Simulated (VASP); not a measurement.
## InSe monolayer under biaxial strain

How do the gap and the band positions of InSe monolayer follow biaxial strain?

Method: PBE with D3(BJ); plane waves and PAW (In, Se), in the first sound run; inputs show where later runs differ, in VASP 6.6.1.

## (1) Set-up

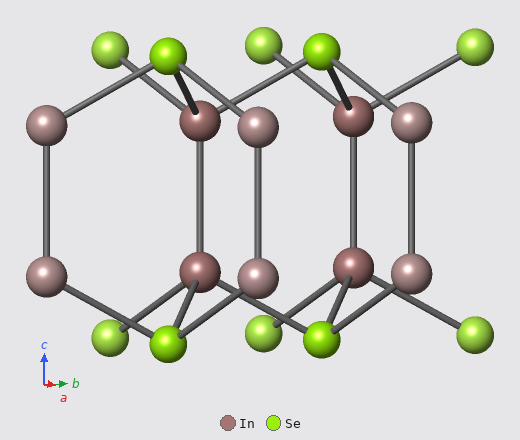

The starting structure, seen from the side, with the c axis up (indium brown, selenium green). 1×2×1 cells are drawn. Some periodic images of atoms are drawn too.

The cell holds 4 atoms: 2 In and 2 Se. Cell: a = 4.090 Å, b = 4.090 Å, c = 22.000 Å, α = 90.0°, β = 90.0°, γ = 120.0°. Vacuum lies along c.

## (2) Relaxing the monolayer

The sheet's cell relaxes in its plane with the atoms, while the vacuum is kept.

INCAR

```
SYSTEM = InSe
PREC = Normal
ENCUT = 350
EDIFF = 1E-06
NELM = 120
ISMEAR = 0
SIGMA = 0.03
LREAL = .FALSE.
ALGO = Normal
GGA = PE
IVDW = 12
NBANDS = 15
LORBIT = 11
LWAVE = .FALSE.
LCHARG = .FALSE.
KPAR = 4
IBRION = 2
NSW = 50
ISIF = 3
EDIFFG = -0.015
POTIM = 0.4
IDIPOL = 3
LDIPOL = .TRUE.
DIPOL = 0.5 0.5 0.5
LATTICE_CONSTRAINTS = .TRUE. .TRUE. .FALSE.
```

POSCAR

```
InSe
1.0
    4.0900000000      0.0000000000      0.0000000000
   -2.0450000000      3.5420439015      0.0000000000
    0.0000000000      0.0000000000     22.0000000000
In Se
2 2
Direct
    0.3333333333      0.6666666667      0.4356818182
    0.3333333333      0.6666666667      0.5643181818
    0.6666666667      0.3333333333      0.3775000000
    0.6666666667      0.3333333333      0.6225000000
```

KPOINTS

```
Automatic mesh
0
Gamma
9 9 1
0 0 0
```

PAW data sets: In and Se (PBE family, release 64).

Run with:

```
> mpirun -np 4 vasp_std
```

Log:

```text
[banner, memory and clock lines left out]
running    4 mpi-ranks, on    1 nodes
 distrk:  each k-point on    1 cores,    4 groups
 distr:  one band on    1 cores,    1 groups

 POSCAR found type information on POSCAR InSe
 POSCAR found :  2 types and       4 ions
 LDA part: xc-table for (Slater+PW92), standard interpolation
 POSCAR, INCAR and KPOINTS ok, starting setup
 FFT: planning ... GRIDC
 FFT: planning ... GRID_SOFT
 FFT: planning ... GRID
 WAVECAR not read
 entering main loop
       N       E                     dE             d eps       ncg     rms          rms(c)
DAV:   1     0.100587511195E+03    0.10059E+03   -0.43515E+03   360   0.605E+02
DAV:   2    -0.568056578943E+00   -0.10116E+03   -0.97099E+02   524   0.126E+02
DAV:   3    -0.143349344395E+02   -0.13767E+02   -0.13626E+02   479   0.541E+01
DAV:   4    -0.147171116346E+02   -0.38218E+00   -0.38144E+00   459   0.110E+01
DAV:   5    -0.147249627696E+02   -0.78511E-02   -0.78500E-02   508   0.144E+00    0.633E+00
DAV:   6    -0.142673932367E+02    0.45757E+00   -0.69489E-01   465   0.411E+00    0.385E+00
DAV:   7    -0.142179496276E+02    0.49444E-01   -0.34416E-01   416   0.255E+00    0.893E-01
DAV:   8    -0.142115244612E+02    0.64252E-02   -0.27506E-02   493   0.912E-01    0.354E-01
DAV:   9    -0.142118463632E+02   -0.32190E-03   -0.49673E-03   472   0.431E-01    0.104E-01
DAV:  10    -0.142119554238E+02   -0.10906E-03   -0.28511E-04   554   0.824E-02    0.643E-02
DAV:  11    -0.142120364798E+02   -0.81056E-04   -0.14158E-04   402   0.657E-02    0.331E-02
DAV:  12    -0.142120525097E+02   -0.16030E-04   -0.73461E-06   472   0.142E-02    0.107E-02
DAV:  13    -0.142121140018E+02   -0.61492E-04   -0.22322E-05   444   0.200E-02    0.550E-03
DAV:  14    -0.142121282893E+02   -0.14288E-04   -0.11636E-06   383   0.490E-03    0.740E-03
DAV:  15    -0.142121680271E+02   -0.39738E-04   -0.87789E-06   430   0.106E-02    0.354E-03
DAV:  16    -0.142121715719E+02   -0.35448E-05   -0.69041E-07   411   0.384E-03    0.207E-03
DAV:  17    -0.142121788290E+02   -0.72571E-05   -0.43940E-07   348   0.280E-03    0.830E-04
DAV:  18    -0.142121827003E+02   -0.38713E-05   -0.16387E-07   369   0.161E-03    0.486E-04
DAV:  19    -0.142121900789E+02   -0.73785E-05   -0.27554E-07   292   0.148E-03    0.503E-04
DAV:  20    -0.142121929857E+02   -0.29068E-05   -0.10416E-07   348   0.839E-04    0.424E-04
DAV:  21    -0.142121939682E+02   -0.98254E-06   -0.37630E-08   334   0.586E-04
   1 F= -.15067231E+02 E0= -.15067231E+02  d E =-.150672E+02
 curvature:   0.00 expect dE= 0.000E+00 dE for cont linesearch  0.000E+00
 trial: gam= 0.00000 g(F)=  0.193E-02 g(S)=  0.128E-01 ort = 0.000E+00 (trialstep = 0.100E+01)
 search vector abs. value=  0.148E-01
 bond charge predicted
       N       E                     dE             d eps       ncg     rms          rms(c)
DAV:   1    -0.142204961336E+02   -0.83031E-02   -0.34720E-01   388   0.304E+00    0.632E-01
DAV:   2    -0.142085361535E+02    0.11960E-01   -0.21140E-02   493   0.825E-01    0.250E-01
DAV:   3    -0.142065344973E+02    0.20017E-02   -0.99544E-03   402   0.456E-01    0.903E-02
DAV:   4    -0.142063067130E+02    0.22778E-03   -0.28690E-04   453   0.110E-01    0.650E-02
DAV:   5    -0.142062141193E+02    0.92594E-04   -0.27203E-04   444   0.832E-02    0.357E-02
DAV:   6    -0.142062174654E+02   -0.33460E-05   -0.28475E-05   486   0.250E-02    0.207E-02
DAV:   7    -0.142062176659E+02   -0.20049E-06   -0.58837E-06   458   0.134E-02
   2 F= -.15077153E+02 E0= -.15077153E+02  d E =-.992215E-02
[...]
3 F= -.15078318E+02 E0= -.15078318E+02  d E =-.110872E-01
[...]
4 F= -.15081449E+02 E0= -.15081449E+02  d E =-.313130E-02
 trial-energy change:   -0.003131  1 .order   -0.003142   -0.005362   -0.000923
 step:   1.3177(harm=  1.3134)  dis= 0.01351  next Energy=   -15.081547 (dE=-0.323E-02)
 bond charge predicted
       N       E                     dE             d eps       ncg     rms          rms(c)
DAV:   1    -0.141997822163E+02    0.54764E-03   -0.21953E-03   402   0.249E-01    0.273E-02
DAV:   2    -0.141997687672E+02    0.13449E-04   -0.12903E-04   458   0.597E-02    0.122E-02
DAV:   3    -0.141997601296E+02    0.86376E-05   -0.14469E-05   458   0.188E-02    0.584E-03
DAV:   4    -0.141997587463E+02    0.13832E-05   -0.24466E-06   436   0.809E-03    0.375E-03
DAV:   5    -0.141997590893E+02   -0.34292E-06   -0.53375E-07   341   0.352E-03
   5 F= -.15081540E+02 E0= -.15081540E+02  d E =-.322232E-02
 curvature:  -0.84 expect dE=-0.145E-04 dE for cont linesearch -0.198E-06
 trial: gam= 0.03538 g(F)=  0.178E-05 g(S)=  0.154E-04 ort =-0.386E-04 (trialstep = 0.113E+01)
 search vector abs. value=  0.224E-04
 reached required accuracy - stopping structural energy minimisation
```

Wall time 45 s (4 MPI ranks of AMD EPYC 7571, shared host); peak memory 0.82 GiB.

Lines that name or quote the potential files are left out of all logs, and their timing lines are given in words.

Parts of OUTCAR (step 2):

```text
ion  position               nearest neighbor table
   1  0.333  0.667  0.436-   3 2.69   3 2.69   3 2.69   2 2.83
   2  0.333  0.667  0.564-   4 2.69   4 2.69   4 2.69   1 2.83
   3  0.667  0.333  0.377-   1 2.69   1 2.69   1 2.69
   4  0.667  0.333  0.623-   2 2.69   2 2.69   2 2.69

  LATTYP: Found a hexagonal cell.
 ALAT       =     4.0900000000
 C/A-ratio  =     5.3789731051

 Subroutine GETGRP returns: Found 12 space group operations
 (whereof 12 operations were pure point group operations)

The static configuration has the point symmetry D_3h.

 Found     12 irreducible k-points:

   k-points           NKPTS =     12   k-points in BZ     NKDIM =     12   number of bands    NBANDS=     15

   dimension x,y,z NGX =    20 NGY =   20 NGZ =  108
   dimension x,y,z NGXF=    40 NGYF=   40 NGZF=  216

   ENCUT  =  350.0 eV  25.72 Ry    5.07 a.u.   6.24  6.24 33.56*2*pi/ulx,y,z

   NELECT =      18.0000    total number of electrons

 k-points in reciprocal lattice and weights: Automatic mesh
   0.00000000  0.00000000  0.00000000       0.012
   0.11111111  0.00000000  0.00000000       0.074
   0.22222222  0.00000000  0.00000000       0.074
   0.33333333  0.00000000  0.00000000       0.074
   0.44444444  0.00000000  0.00000000       0.074
   0.11111111  0.11111111  0.00000000       0.074
   0.22222222  0.11111111  0.00000000       0.148
   0.33333333  0.11111111  0.00000000       0.148
   0.44444444  0.11111111  0.00000000       0.074
   0.22222222  0.22222222  0.00000000       0.074
   0.33333333  0.22222222  0.00000000       0.148
   0.33333333  0.33333333  0.00000000       0.025

 Edisp (eV)   -0.88112

 dipolmoment           0.000000      0.000000      0.000000 electrons x Angstroem

 average (electrostatic) potential at core
       1 -44.7515       2 -44.7515       3 -60.2460       4 -60.2460

 E-fermi :  -2.8006

 k-point     1 :       0.0000    0.0000    0.0000
  band No.  band energies     occupation
    ...
      5      -3.3728      2.00000
      6      -3.3728      2.00000
      7      -3.3003      2.00000
      8      -3.3003      2.00000
      9      -3.0024      2.00000
     10      -1.3034      0.00000
     11      -0.0825      0.00000
     12       2.1356      0.00000
     13       2.1356      0.00000
     14       2.6525      0.00000
    ...

 k-point     2 :       0.1111    0.0000    0.0000
  band No.  band energies     occupation
    ...
      5      -4.0257      2.00000
      6      -3.9121      2.00000
      7      -3.5188      2.00000
      8      -3.4295      2.00000
      9      -2.9406      2.00000
     10      -0.7421      0.00000
     11       0.5023      0.00000
     12       1.5193      0.00000
     13       2.2424      0.00000
     14       2.6911      0.00000
    ...

 k-point     3 :       0.2222    0.0000    0.0000
  band No.  band energies     occupation
    ...
      5      -5.0079      2.00000
      6      -4.5598      2.00000
      7      -3.8496      2.00000
      8      -3.7258      2.00000
      9      -2.9700      2.00000
     10      -0.1948      0.00000
     11       0.1903      0.00000
     12       1.8076      0.00000
     13       2.0831      0.00000
     14       2.3804      0.00000
    ...

 Edisp (eV)   -0.88178

  Total      -0.02827    -0.02827    -0.00503     0.00000     0.00000     0.00000
  in kB      -0.14583    -0.14583    -0.02596     0.00000     0.00000     0.00000
  external pressure =       -0.11 kB  Pullay stress =        0.00 kB

  energy-cutoff  :      350.00
  volume of cell :      310.62
      direct lattice vectors                 reciprocal lattice vectors
     4.037720448  0.000000000  0.000000000     0.247664496  0.142989163  0.000000000
    -2.018860224  3.496768481  0.000000000     0.000000000  0.285978327  0.000000000
     0.000000000  0.000000000 22.000000000     0.000000000  0.000000000  0.045454545

 POSITION                                       TOTAL-FORCE (eV/Angst)
 -----------------------------------------------------------------------------------
     -0.00000      2.33118      9.60709         0.000000     -0.000000     -0.004744
     -0.00000      2.33118     12.39291         0.000000     -0.000000      0.004744
      2.01886      1.16559      8.30227        -0.000000      0.000000      0.000734
      2.01886      1.16559     13.69773        -0.000000      0.000000     -0.000734
 -----------------------------------------------------------------------------------
    total drift:                                0.000002     -0.000001      0.000000

  FREE ENERGIE OF THE ION-ELECTRON SYSTEM (eV)
  ---------------------------------------------------
  free  energy   TOTEN  =       -15.0815401533 eV

  energy  without entropy=      -15.0815401533  energy(sigma->0) =      -15.08154015

 reached required accuracy - stopping structural energy minimisation

 vacuum level on the upper side and lower side of the slab         2.929         2.929

 total charge
# of ion       s       p       d       tot
------------------------------------------
    1        1.213   1.254   0.175   2.642
    2        1.213   1.254   0.175   2.642
    3        1.473   2.328   0.018   3.819
    4        1.473   2.328   0.018   3.819
--------------------------------------------------
tot          5.372   7.164   0.386  12.922

[... 3 further parts left out ...]
```

The gap is read on the k-mesh alone, so it is an upper bound where the band edges lie off the mesh. The data set In keeps the semicore shell frozen, which is cheaper and a little less accurate. The run keeps the 12 symmetry operations of its start, so it cannot find a distortion of lower symmetry.

The steps of the relaxation:

| step | energy less that of the first step (eV) | largest force (eV/Å) | pressure (GPa) | volume (Å³) |
| --- | --- | --- | --- | --- |
| 1 | 0.0000 | 0.1547 | -0.38 | 318.71 |
| 2 | -0.0099 | 0.1991 | -0.10 | 313.72 |
| 3 | -0.0111 | 0.2207 | 0.02 | 311.54 |
| 4 | -0.0142 | 0.0355 | 0.00 | 310.78 |
| 5 | -0.0143 | 0.0047 | -0.01 | 310.62 |

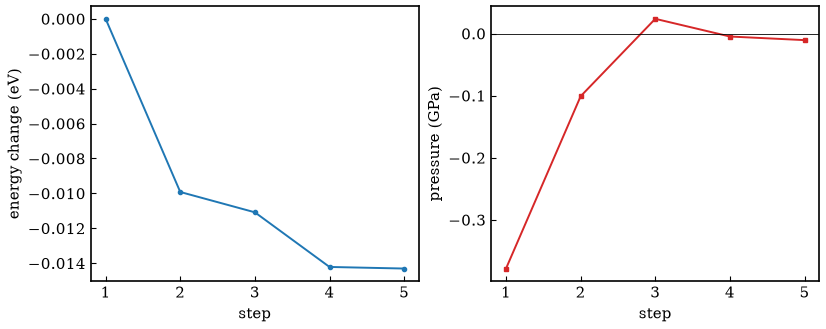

Energy and pressure along the relaxation.

| cell as run | before | after | change |
| --- | --- | --- | --- |
| a (Å) | 4.090 | 4.038 | -1.3 % |
| b (Å) | 4.090 | 4.038 | -1.3 % |

The atoms that moved most (Å, along periodic axes as changes of fractional coordinates times the final cell, across vacuum about the mean position):

| atom | dx | dy | dz | length |
| --- | --- | --- | --- | --- |
| In1 | 0.000 | 0.000 | 0.022 | 0.022 |
| In2 | 0.000 | 0.000 | -0.022 | 0.022 |

The relaxed structure:

```
In Se
1.0
     4.03772    0.00000    0.00000
    -2.01886    3.49677    0.00000
     0.00000    0.00000   22.00000
In Se
2 2
Direct
  0.33333 0.66667 0.43669
  0.33333 0.66667 0.56331
  0.66667 0.33333 0.37738
  0.66667 0.33333 0.62262
```

Numbers from this step:

```yaml
electronic_cycles: 45
electrons: 18
free_energy_toten: -15.08 eV
fermi_energy: -2.801 eV
metallic: no
dipole_moment: 0, 0, 0 e·Å
gap_on_the_k_mesh: 1.633 eV
least_direct_gap_on_the_k_mesh: 1.699 eV
```

The run ended after 5 ionic steps, 0.014 eV below its first step, once forces and stress met EDIFFG = -0.015.

## (3) A second relaxation

The plane waves were chosen for the start cell, so the relaxation is repeated from its end.

Edit INCAR of step 2 so:

```diff
@@ -17,3 +17,3 @@
 IBRION = 2
-NSW = 50
+NSW = 30
 ISIF = 3
```

POSCAR

```
InSe
1.0
    4.0377204480      0.0000000000      0.0000000000
   -2.0188602240      3.4967684814      0.0000000000
    0.0000000000      0.0000000000     22.0000000000
In Se
2 2
Direct
    0.3333333333      0.6666666667      0.4366860628
    0.3333333333      0.6666666667      0.5633139372
    0.6666666667      0.3333333333      0.3773759262
    0.6666666667      0.3333333333      0.6226240738
```

KPOINTS is that of step 2.

Run with:

```
> mpirun -np 4 vasp_std
```

Log:

```text
[... set-up lines as in an earlier step ...]
 entering main loop
       N       E                     dE             d eps       ncg     rms          rms(c)
DAV:   1     0.974795637640E+02    0.97480E+02   -0.44165E+03   360   0.607E+02
DAV:   2    -0.162986023137E+01   -0.99109E+02   -0.94125E+02   559   0.127E+02
DAV:   3    -0.143736338318E+02   -0.12744E+02   -0.12618E+02   451   0.531E+01
DAV:   4    -0.147054886241E+02   -0.33185E+00   -0.33103E+00   479   0.103E+01
DAV:   5    -0.147125622924E+02   -0.70737E-02   -0.70723E-02   480   0.139E+00    0.654E+00
DAV:   6    -0.142598182797E+02    0.45274E+00   -0.66635E-01   458   0.407E+00    0.398E+00
DAV:   7    -0.142057509448E+02    0.54067E-01   -0.34832E-01   437   0.259E+00    0.863E-01
DAV:   8    -0.141989068318E+02    0.68441E-02   -0.27607E-02   486   0.924E-01    0.361E-01
DAV:   9    -0.141991127629E+02   -0.20593E-03   -0.50900E-03   479   0.431E-01    0.103E-01
DAV:  10    -0.141991821640E+02   -0.69401E-04   -0.26867E-04   569   0.774E-02    0.688E-02
DAV:  11    -0.141992449232E+02   -0.62759E-04   -0.15626E-04   451   0.671E-02    0.364E-02
DAV:  12    -0.141992622996E+02   -0.17376E-04   -0.68214E-06   444   0.142E-02    0.992E-03
DAV:  13    -0.141993298860E+02   -0.67586E-04   -0.24804E-05   444   0.202E-02    0.558E-03
DAV:  14    -0.141993490756E+02   -0.19190E-04   -0.19515E-06   440   0.559E-03    0.783E-03
DAV:  15    -0.141993888718E+02   -0.39796E-04   -0.88208E-06   437   0.105E-02    0.280E-03
DAV:  16    -0.141993934689E+02   -0.45971E-05   -0.45224E-07   425   0.308E-03    0.194E-03
DAV:  17    -0.141994010947E+02   -0.76258E-05   -0.61727E-07   355   0.296E-03    0.786E-04
DAV:  18    -0.141994056521E+02   -0.45574E-05   -0.17055E-07   369   0.179E-03    0.652E-04
DAV:  19    -0.141994135923E+02   -0.79402E-05   -0.35854E-07   299   0.172E-03    0.469E-04
DAV:  20    -0.141994157914E+02   -0.21991E-05   -0.73998E-08   369   0.789E-04    0.414E-04
DAV:  21    -0.141994168600E+02   -0.10686E-05   -0.43884E-08   327   0.586E-04    0.175E-04
DAV:  22    -0.141994171144E+02   -0.25442E-06   -0.77584E-09   362   0.292E-04
   1 F= -.15081198E+02 E0= -.15081198E+02  d E =-.150812E+02
 curvature:   0.00 expect dE= 0.000E+00 dE for cont linesearch  0.000E+00
 trial: gam= 0.00000 g(F)=  0.195E-05 g(S)=  0.122E-04 ort = 0.000E+00 (trialstep = 0.100E+01)
 search vector abs. value=  0.142E-04
 reached required accuracy - stopping structural energy minimisation
```

The job ended after 17 s (4 MPI ranks; peak memory 0.73 GiB).

OUTCAR, selected parts (step 3):

```text
  LATTYP: Found a hexagonal cell.
 ALAT       =     4.0377204480
 C/A-ratio  =     5.4486189134

The static configuration has the point symmetry D_3h.

 Found     12 irreducible k-points:

   dimension x,y,z NGX =    18 NGY =   18 NGZ =  108
   dimension x,y,z NGXF=    36 NGYF=   36 NGZF=  216

   ENCUT  =  350.0 eV  25.72 Ry    5.07 a.u.   6.16  6.16 33.56*2*pi/ulx,y,z

   NELECT =      18.0000    total number of electrons

 dipolmoment           0.000000      0.000000     -0.000000 electrons x Angstroem

 E-fermi :  -2.7994

 k-point     1 :       0.0000    0.0000    0.0000
  band No.  band energies     occupation
    ...
      5      -3.3717      2.00000
      6      -3.3717      2.00000
      7      -3.2993      2.00000
      8      -3.2993      2.00000
      9      -3.0015      2.00000
     10      -1.3024      0.00000
     11      -0.0815      0.00000
     12       2.1366      0.00000
     13       2.1366      0.00000
     14       2.6892      0.00000
    ...

 k-point     2 :       0.1111    0.0000    0.0000
  band No.  band energies     occupation
    ...
      5      -4.0246      2.00000
      6      -3.9111      2.00000
      7      -3.5177      2.00000
      8      -3.4284      2.00000
      9      -2.9397      2.00000
     10      -0.7411      0.00000
     11       0.5034      0.00000
     12       1.5204      0.00000
     13       2.2434      0.00000
     14       2.6986      0.00000
    ...

 Edisp (eV)   -0.88178

  Total      -0.02514    -0.02514    -0.00531     0.00000     0.00000     0.00000
  in kB      -0.12968    -0.12968    -0.02740     0.00000     0.00000     0.00000
  external pressure =       -0.10 kB  Pullay stress =        0.00 kB

 POSITION                                       TOTAL-FORCE (eV/Angst)
 -----------------------------------------------------------------------------------
     -0.00000      2.33118      9.60709         0.000000      0.000000     -0.004971
     -0.00000      2.33118     12.39291         0.000000      0.000000      0.004971
      2.01886      1.16559      8.30227        -0.000000      0.000000      0.000773
      2.01886      1.16559     13.69773        -0.000000     -0.000000     -0.000773
 -----------------------------------------------------------------------------------
    total drift:                                0.000003     -0.000002      0.000000

  FREE ENERGIE OF THE ION-ELECTRON SYSTEM (eV)
  ---------------------------------------------------
  free  energy   TOTEN  =       -15.0811981785 eV

  energy  without entropy=      -15.0811981785  energy(sigma->0) =      -15.08119818

 vacuum level on the upper side and lower side of the slab         3.029         3.029

 total charge
# of ion       s       p       d       tot
------------------------------------------
    1        1.213   1.254   0.175   2.642
    2        1.213   1.254   0.175   2.642
    3        1.473   2.328   0.018   3.819
    4        1.473   2.328   0.018   3.819
--------------------------------------------------
tot          5.372   7.164   0.386  12.921

[... 5 parts as in an earlier step ...]

[... 6 further parts left out ...]
```

Little changed from the start: no atom moved by 0.005 Å and no cell edge by 0.1 %.

This step gave:

* electronic cycles: 22
* Fermi energy: -2.799 eV

The start already met the threshold, so nothing moved.

(Continued in part 2 of 7.)

[Lines on the potential files, build, host, timing and source positions are cut from VASP's logs without a mark.]

[Logs are printed without paths, hosts, clocks, repeated set-up lines and the standing remarks that a program may print on its own settings, such as how far it seeks lower states.]

[Hosts, paths, dates, database ids (printed as entryN), source tags and the programs' standing remarks are cut or masked in the printed files.]

[Runs that stopped without an error message from VASP are left out.]

[In band tables of VASP the shares of atoms and orbitals are scaled to a sum of 1 inside the atoms' spheres.]
